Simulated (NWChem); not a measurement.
AlGeNH₄O, SMILES [NH2][Ge@@H]1[O][AlH]1, singlet, geometry in Å:

```xyz
8

N     -0.7252    -1.8967    -0.4007
Ge     0.3338    -0.4787     0.0478
O     -0.5241     0.9107     0.9500
Al    -0.0426     1.7824    -0.4219
H     -0.9185    -2.5526     0.3298
H     -1.5595    -1.6984    -0.9137
H      1.4330    -1.0800     0.9437
H     -0.1628     3.2432    -0.9841
```

Unscaled harmonic wavenumbers and double-harmonic intensities, HF/6-31G(d) with NWChem, at a geometry relaxed at this level, isolated molecule. Lorentzian lines of 24 cm⁻¹ full width. Close modes add up in the curve.

Which lines are the most intense, and is the structure a minimum?

The most intense lines lie at 2072.5 cm⁻¹ (312.1 km/mol), 657.2 cm⁻¹ (278.2 km/mol) and 545.0 cm⁻¹ (246.7 km/mol). It has no imaginary mode, so it is a minimum.

```
  cm⁻¹  km/mol
 158.8     0.6
 213.3    35.3
 274.2    69.1
 392.0     5.1
 429.3     5.0
 462.1    91.9
 545.0   246.7
 657.2   278.2
 666.2   148.7
 727.0    63.4
 791.4     8.1
 926.8   135.2
 996.7   133.5
1757.0    32.3
2072.5   312.1
2218.5   219.9
3756.3    15.1
3859.9    21.5
```

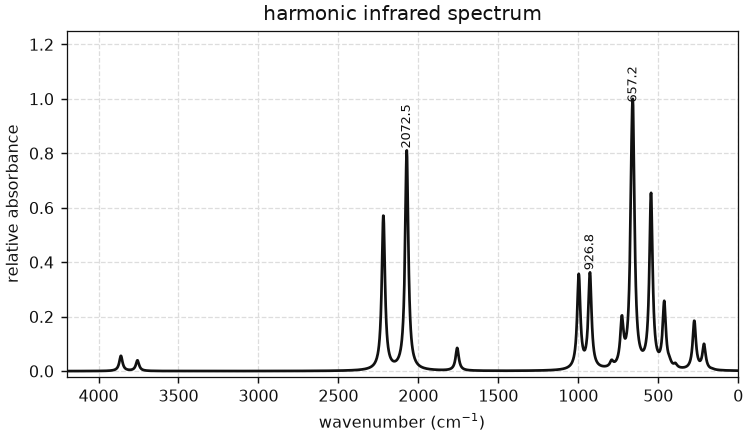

Known limits of this run: double-zeta basis; Hartree-Fock puts harmonic wavenumbers well above measured bands, often by about a tenth and by far more where static correlation matters.

Time and hardware: the NWChem run behind this (8 atoms in its input) took 8.6 min on one thread of AMD EPYC 9B45 (Zen 5). The command was `nwchem a.nw > a.out`. The host was shared, so the time is rough.
